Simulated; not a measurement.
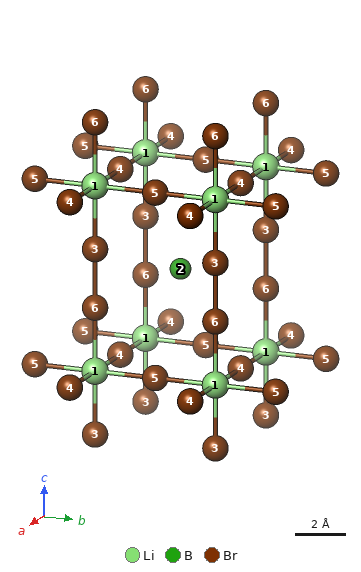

A crystal of LiBBr4 (a generated structure, set up in P4/mmm), before the relaxation. Style: ball-and-stick. Shown: the cell of the calculation, slightly off an axis.

Computed with an electronic-structure code, DFT PBE, scalar-relativistic, plane waves, PAW.

Input
```yaml
crystal:
  lattice:
    - [5.247, 0.0, 0.0]
    - [0.0, 5.247, 0.0]
    - [0.0, 0.0, 7.74948974]
  atoms:
    - { symbol: Li, position: [0.0, 0.0, 0.0] }
    - { symbol: B, position: [0.5, 0.5, 0.5] }
    - { symbol: Br, position: [0.0, 0.0, 0.658042] }
    - { symbol: Br, position: [0.5, 0.0, 0.0] }
    - { symbol: Br, position: [0.0, 0.5, 0.0] }
    - { symbol: Br, position: [0.0, 0.0, 0.341958] }
basis:
  ecutwfc: 420
kpoints:
  mp_grid: { grid: [8, 8, 6] }
hamiltonian:
  xc: pbe
scf:
  occupations: { method: gaussian, width: 0.1 }
output:
  forces: true
  stress: true
  eigenvalues: true
relax:
  adjacent_minimum: "off"
  f_tol: 0.01
  max_steps: 80
  cell: { stress_tol: 0.05 }
```

Command:
```bash
dft run input.yaml --threads 1 --pin off --max-ram 2048MiB --backend cpu --events-out ev --progress --plain --runs-dir out
```

**What does the optimiser find from here?**

The largest moves relative to the cell, 0.070 Å, are those of Br3 and Br6. Br3 goes along −c. B and Li stay in place. The drawn cell changes as follows: a = b 5.247 → 4.672 Å (−11.0 %), c 7.749 → 9.204 Å (+18.8 %); the volume changes by −5.8 %. Some distances before and after: Li1–Br3 2.650 → 3.218 Å, Br4–Br5 3.710 → 3.304 Å, Br3–Br6 2.449 → 2.768 Å, Li1–Br4 2.624 → 2.336 Å. The space group stays P4/mmm (No. 123). After 9 accepted moves (12 points after the start) the energy has fallen by 81.4 meV per atom. Largest force component: 0.18 eV/Å at the start, 0.0017 eV/Å at the end. Pressure: −0.35 GPa at the start and 0.00 GPa at the end. The line search rejected the trial step at point 4 of the run, counted from 0. The SCF was repeated twice at an unchanged geometry on a basis and grid sized afresh for the cell, which shifted the energy by 0.7 meV per atom at most. Cost: 4.2 min on 1 thread of Arm Neoverse V1 (shared host), peak memory 0.57 GiB.

History of the run:

```json
{"step": "0", "E − E(0), meV/atom": "0.00", "largest force component, eV/Å": "0.1793", "pressure, GPa": "-0.35", "volume, Å³/atom": "35.559", "note": ""}
{"step": "1", "E − E(0), meV/atom": "-37.61", "largest force component, eV/Å": "0.0395", "pressure, GPa": "-0.32", "volume, Å³/atom": "34.800", "note": ""}
{"step": "2", "E − E(0), meV/atom": "-61.35", "largest force component, eV/Å": "0.3757", "pressure, GPa": "0.49", "volume, Å³/atom": "32.602", "note": ""}
{"step": "3", "E − E(0), meV/atom": "-71.38", "largest force component, eV/Å": "0.3999", "pressure, GPa": "0.45", "volume, Å³/atom": "32.568", "note": ""}
{"step": "4", "E − E(0), meV/atom": "-61.08", "largest force component, eV/Å": "0.6337", "pressure, GPa": "0.01", "volume, Å³/atom": "32.197", "note": "rejected"}
{"step": "5", "E − E(0), meV/atom": "-79.26", "largest force component, eV/Å": "0.0254", "pressure, GPa": "-0.16", "volume, Å³/atom": "33.137", "note": ""}
{"step": "6", "E − E(0), meV/atom": "-79.82", "largest force component, eV/Å": "0.1206", "pressure, GPa": "0.10", "volume, Å³/atom": "32.729", "note": ""}
{"step": "7", "E − E(0), meV/atom": "-80.50", "largest force component, eV/Å": "0.0155", "pressure, GPa": "0.04", "volume, Å³/atom": "33.000", "note": ""}
{"step": "8", "E − E(0), meV/atom": "-80.51", "largest force component, eV/Å": "0.0028", "pressure, GPa": "0.01", "volume, Å³/atom": "33.071", "note": ""}
{"step": "9", "E − E(0), meV/atom": "-81.19", "largest force component, eV/Å": "0.0025", "pressure, GPa": "0.05", "volume, Å³/atom": "33.071", "note": "same geometry, new basis"}
{"step": "10", "E − E(0), meV/atom": "-81.38", "largest force component, eV/Å": "0.0081", "pressure, GPa": "0.02", "volume, Å³/atom": "33.314", "note": ""}
{"step": "11", "E − E(0), meV/atom": "-81.41", "largest force component, eV/Å": "0.0017", "pressure, GPa": "0.00", "volume, Å³/atom": "33.488", "note": ""}
{"step": "12", "E − E(0), meV/atom": "-81.43", "largest force component, eV/Å": "0.0017", "pressure, GPa": "0.00", "volume, Å³/atom": "33.488", "note": "same geometry, new basis"}
```

Final geometry:

```
CELL_PARAMETERS angstrom
4.67230 0.00000 0.00000
0.00000 4.67230 0.00000
0.00000 0.00000 9.20397
ATOMIC_POSITIONS crystal
Li 0.00000 0.00000 0.00000
B 0.50000 0.50000 0.50000
Br 0.00000 0.00000 0.65039
Br 0.50000 0.00000 0.00000
Br 0.00000 0.50000 0.00000
Br 0.00000 0.00000 0.34961
```

The end point in the same view:

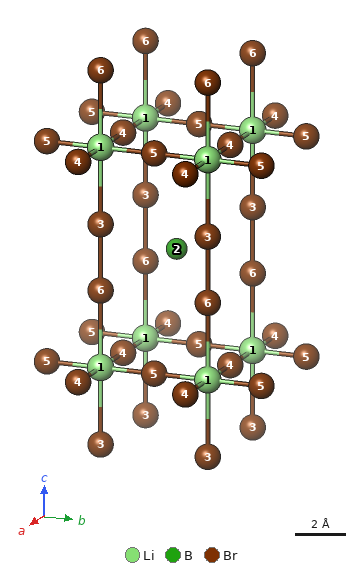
